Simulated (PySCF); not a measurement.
## Excited-state calculation of C4H5ClGe

System: C4H5ClGe, SMILES Cl[C]1=CC=[CH][GeH2]1.
Method: TDDFT PBE0/6-31G*, vertical, gas phase, core orbitals frozen in the response (PySCF 2.14.0).

The geometry comes from this level: PBE0-D3(BJ)/def2-SVP.

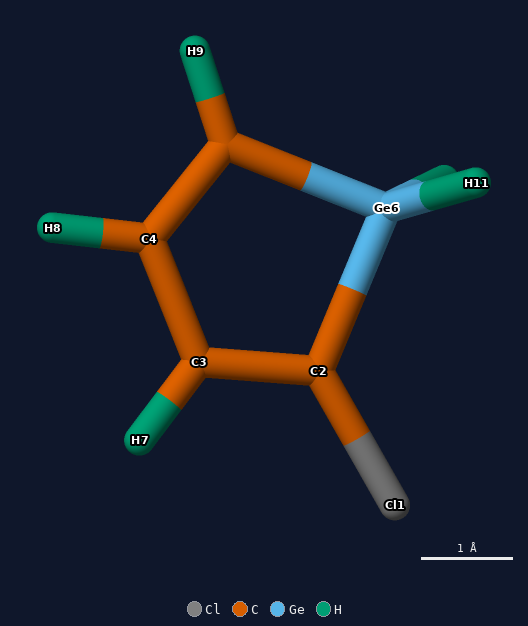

*The structure (stick view, seen on its broad side; atoms are numbered from 1 in the order of the input). Sticks mark near contacts.*

Bond lengths as drawn: C–C 1.35 to 1.48 Å, C–Cl 1.72 Å, C–Ge 1.94 to 1.96 Å, C–H 1.09 to 1.10 Å and Ge–H 1.54 Å.

**Input**
```
{"job": {"kind": "uv", "xc": "PBE0", "basis": "6-31G*"}, "charge": 0, "multiplicity": 1}
Cl    -5.073064    -3.768312    -2.083103
C     -3.565781    -3.079061    -1.632218
C     -2.455794    -3.792378    -1.357161
C     -1.254805    -3.019147    -0.988663
C     -1.330151    -1.672430    -0.948907
Ge    -3.143297    -1.176899    -1.429375
H     -2.425960    -4.885266    -1.399085
H     -0.333118    -3.564650    -0.756458
H     -0.481405    -1.039961    -0.683778
H     -3.957259    -0.501337    -0.315552
H     -3.288795    -0.392236    -2.741849
```

The first line tells a small driver script what to run in PySCF; the rest is the geometry in Å.

Run on 1 CPU thread, shared host.

Run as:
```bash
OMP_NUM_THREADS=1 python <driver script> task.json out
```

**What the program printed**
```
coarse grid: 46816 points
cycle   1  E = -2691.6328404604  dE =  2.133e-01  |g| = 4.840e-01  |ddm| = 3.486e+00
cycle   2  E = -2691.6087689226  dE =  2.407e-02  |g| = 5.881e-01  |ddm| = 9.187e-01
cycle   3  E = -2691.6717896324  dE = -6.302e-02  |g| = 1.136e-01  |ddm| = 6.021e-01
cycle   4  E = -2691.6754677168  dE = -3.678e-03  |g| = 3.291e-02  |ddm| = 1.505e-01
cycle   5  E = -2691.6756944456  dE = -2.267e-04  |g| = 8.874e-03  |ddm| = 3.543e-02
cycle   6  E = -2691.6757177367  dE = -2.329e-05  |g| = 2.237e-03  |ddm| = 1.554e-02
cycle   7  E = -2691.6757189391  dE = -1.202e-06  |g| = 5.586e-04  |ddm| = 2.891e-03
final grid: 96480 points
cycle   8  E = -2691.6757399278  dE =  4.834e-08  |g| = 7.268e-04  |ddm| = 1.460e-03
cycle   9  E = -2691.6757397144  dE =  2.133e-07  |g| = 1.133e-03  |ddm| = 1.943e-03
cycle  10  E = -2691.6757400644  dE = -3.499e-07  |g| = 1.602e-04  |ddm| = 1.238e-03
cycle  11  E = -2691.6757400708  dE = -6.487e-09  |g| = 1.941e-05  |ddm| = 1.688e-04
cycle  12  E = -2691.6757400710  dE = -1.105e-10  |g| = 4.482e-06  |ddm| = 2.517e-05
```

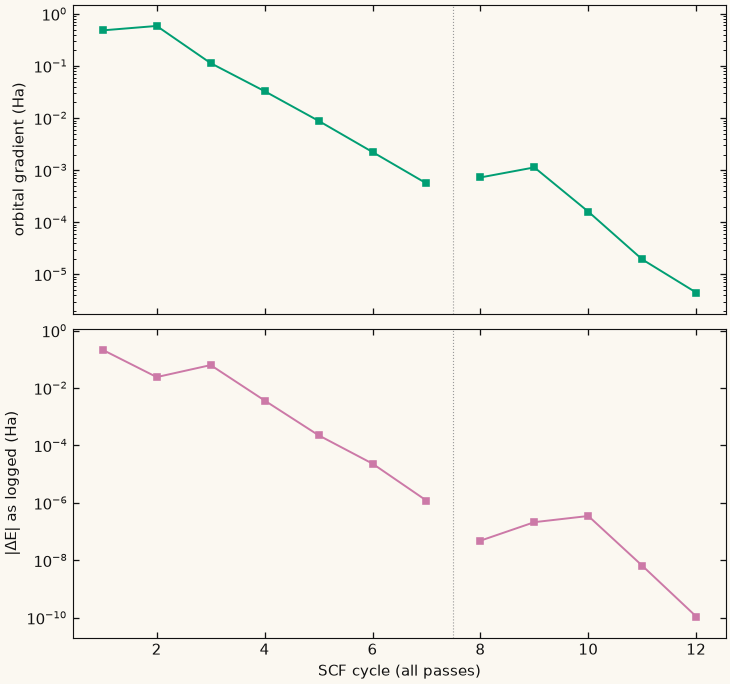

*Convergence of the self-consistent field: orbital gradient and size of the energy change against the SCF cycle. The dotted line marks the change from a coarse to the final integration grid.*

The first 7 cycles use a coarse grid, the final grid takes over at cycle 8, and the field converges after 12 cycles in all.

```
converged SCF energy = -2691.6757400710

Static polarisability (au): isotropic 73.107, principal 42.311 83.180 93.830

Singlet excitations
state   eV       nm        f      main configurations
  1   4.2885    289.1   0.10388   H->L 0.97
  2   5.1677    239.9   0.00013   H-1->L 0.98
  3   5.9602    208.0   0.00187   H->L+1 0.97
  4   6.2204    199.3   0.00609   H->L+2 0.55, H-3->L 0.42
  5   6.2980    196.9   0.00157   H-3->L 0.53, H->L+2 0.43
  6   6.4435    192.4   0.05049   H-2->L 0.80, H->L+3 0.18
  7   7.1354    173.8   0.00000   H-5->L 0.92
  8   7.2377    171.3   0.00029   H->L+4 0.93
  9   7.3045    169.7   0.01519   H-4->L 0.94
 10   7.5940    163.3   0.00000   H->L+5 0.97

Triplet excitations (Tamm-Dancoff, eV): 2.5236 4.6758 4.8318 5.6778
```

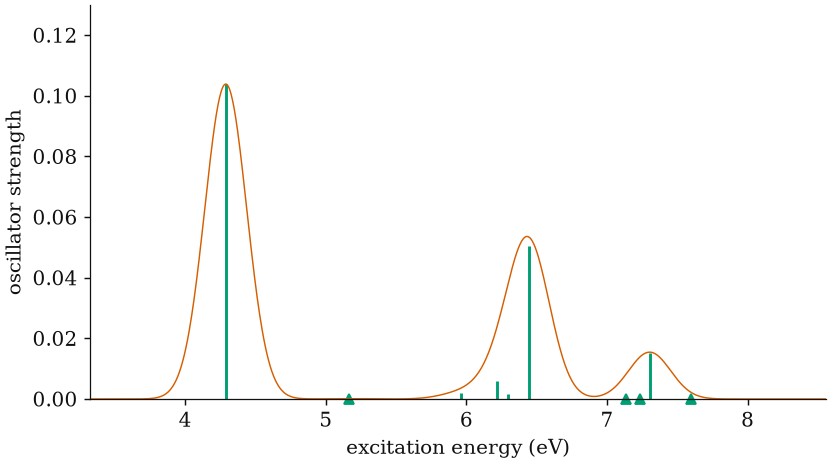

*Computed excitations as sticks (degenerate states added up, dark ones marked on the axis), with a Gaussian envelope of 0.35 eV full width at half maximum, scaled to the tallest.*

Of the 10 states the lowest lies at 4.29 eV (f = 0.104); the strongest line is at 4.29 eV, or 289 nm (f = 0.104).

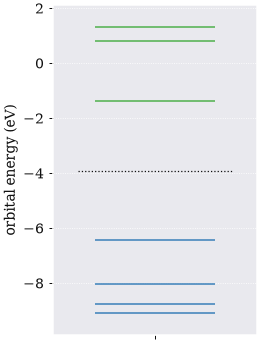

*Orbital energies near the frontier; the dotted line parts filled from empty levels, and levels within 0.02 eV of each other stand side by side.*

Highest filled −6.45 eV, lowest empty −1.38 eV, 5.07 eV apart.

**Key numbers**

```csv
quantity,value
outcome,converged
total energy,−2691.675740 hartree
HOMO,−6.45 eV
LUMO,−1.38 eV
dipole moment,1.72 D
mean polarisability,73.11 a.u.
lowest singlet excitation,4.29 eV
wall time,14 s
peak memory,0.61 GiB
```

**Remarks**

Spin–orbit coupling is left out, which matters for the heavy atoms.

Hardware used: one thread of Arm Neoverse V2. The machine was shared with other jobs.
